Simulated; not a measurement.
**Run report: CH6AlNO, frequency calculation**

System: CH6AlNO, SMILES [CH3][Al]([NH2])[OH].
Method: PBE/def2-SVP, RKS.

The geometry was optimised with PBE/def2-SVP.

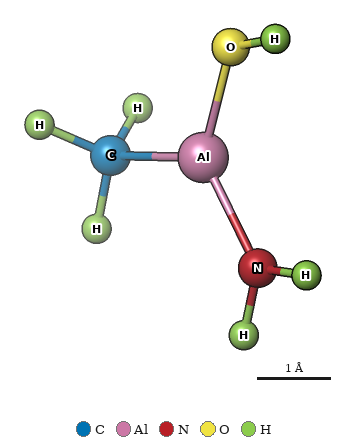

*The structure (ball-and-stick view, seen at a tilt). Sticks mark near contacts.*

**Results in brief**

- outcome: converged
- total energy: −413.665306 hartree
- basis functions: 90
- largest force: 0.001 eV/Å
- zero-point energy: 0.072407 hartree
- dipole moment: 2.05 D
- wavenumbers, lowest and highest: 49 and 3827 cm⁻¹
- hardware: 1 thread of Arm Neoverse V1, 24 GiB of memory available, shared host
- wall time: 98 s
- peak memory: 0.11 GiB

**Input**
```yaml
crystal:
  periodic: [false, false, false]
  atoms:
    - {symbol: C, position_ang: [-1.264270, 1.067305, -0.078795]}
    - {symbol: Al, position_ang: [0.362403, -0.015078, -0.145244]}
    - {symbol: "N", position_ang: [0.497381, -1.582275, 0.706857]}
    - {symbol: O, position_ang: [1.682521, 0.604469, -1.068606]}
    - {symbol: H, position_ang: [-1.664737, 1.234751, -1.100663]}
    - {symbol: H, position_ang: [-1.050010, 2.069692, 0.347764]}
    - {symbol: H, position_ang: [-2.069424, 0.606314, 0.528734]}
    - {symbol: H, position_ang: [-0.255079, -1.991468, 1.265603]}
    - {symbol: H, position_ang: [1.307852, -2.204789, 0.722364]}
    - {symbol: H, position_ang: [2.536363, 0.159779, -1.174914]}
basis:
  gaussian: {orbitals: def2-SVP}
hamiltonian: {xc: pbe}
phonons: {temperatures: {t_min: 298.15, t_max: 298.15, t_step: 1}}
```

Launch command:
```bash
dft run in.yaml --threads 1 --pin off --max-ram 3480MiB --events-out events.jsonl --progress --plain --runs-dir runs
```

**Output**
```
Functional definition: PBE
  name "PBE"
  parameter kappa = 0.804
  parameter beta = 0.06672455060314922
  exchange = pbe_x(kappa = kappa, mu = beta*pi^2/3)
  correlation = pbe_c(beta = beta)
1014 factors; their error is unknown
mean field evaluation 1: about -11235.8364 eV, gradient 1.0e2 eV
mean field evaluation 2: about -11185.4519 eV, gradient 1.7e2 eV
mean field evaluation 4: about -11255.8522 eV, gradient 1.6e1 eV
mean field evaluation 8: about -11256.4508 eV, gradient 1.7e-1 eV
mean field evaluation 16: about -11256.4064 eV, gradient 5.7e-5 eV
mean field -11256.40637415 eV, -413.6653043836 hartree, gradient 5.7e-5 eV, S^2 0.000000; 0 other end points of the search recorded, 0 dependent functions left out
the calculation of the forces begins
reference -11256.40641291 eV, -413.6653058082 hartree; 20, 20 occupied and 70, 70 virtual orbitals, 1014 factors
these checks for a lower state are left out or cut short: stability, starts, cluster_reference, orbital_swaps, neighbouring_geometries, increment
1014 factors; their error is unknown
mean field -11256.40625621 eV, -413.6653000494 hartree, gradient 2.5e-6 eV, S^2 0.000000; 0 other end points of the search recorded, 0 dependent functions left out
[... from here on the field's lines of each further geometry are left out, up to the last ...]
the calculation of the forces begins
reference -11256.40640926 eV, -413.6653056740 hartree; 20, 20 occupied and 70, 70 virtual orbitals, 1014 factors
these checks for a lower state are left out or cut short: stability, starts, cluster_reference, orbital_swaps, neighbouring_geometries, increment
1014 factors; their error is unknown
mean field -11256.40636960 eV, -413.6653042166 hartree, gradient 1.5e-6 eV, S^2 0.000000; 0 other end points of the search recorded, 0 dependent functions left out
the calculation of the forces begins
reference -11256.40640837 eV, -413.6653056412 hartree; 20, 20 occupied and 70, 70 virtual orbitals, 1014 factors
Total energy: -11256.40641291 eV, -413.6653058082 hartree
Atom 0 at    -1.264270     1.067305    -0.078795 Å, force    -0.000448     0.000527    -0.000372 eV/Å
Atom 1 at     0.362403    -0.015078    -0.145244 Å, force     0.000430    -0.000226    -0.000009 eV/Å
Atom 2 at     0.497381    -1.582275     0.706857 Å, force     0.000044     0.000009    -0.000009 eV/Å
Atom 3 at     1.682521     0.604469    -1.068606 Å, force    -0.000011     0.000274    -0.000126 eV/Å
Atom 4 at    -1.664737     1.234751    -1.100663 Å, force     0.000231    -0.000163     0.000719 eV/Å
Atom 5 at    -1.050010     2.069692     0.347764 Å, force    -0.000095    -0.000578    -0.000203 eV/Å
Atom 6 at    -2.069424     0.606314     0.528734 Å, force     0.000115     0.000303    -0.000163 eV/Å
Atom 7 at    -0.255079    -1.991468     1.265603 Å, force    -0.000017     0.000039    -0.000019 eV/Å
Atom 8 at     1.307852    -2.204789     0.722364 Å, force    -0.000007    -0.000097     0.000020 eV/Å
Atom 9 at     2.536363     0.159779    -1.174914 Å, force    -0.000241    -0.000089     0.000162 eV/Å
Dipole moment:     0.104904    -0.375286     0.173188 e Å
Vibrations: 49.25 173.94 214.02 216.74 261.96 349.22 364.66 527.84 575.31 611.07 643.56 680.83 801.26 878.84 1167.35 1379.10 1381.79 1478.88 2971.64 3063.55 3074.48 3501.33 3589.87 3826.63 cm⁻¹, zero-point energy 1.970303 eV
```

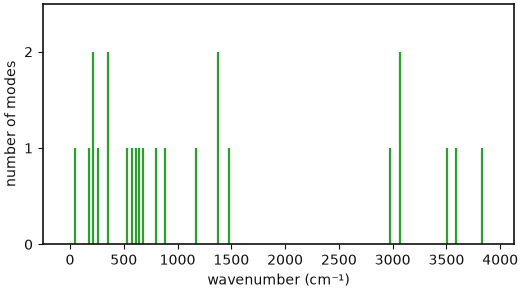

*Harmonic vibrational wavenumbers from the force constants; neighbouring modes closer than 17 cm⁻¹ are counted in one stick.*

24 modes from 49 to 3827 cm⁻¹, none imaginary.
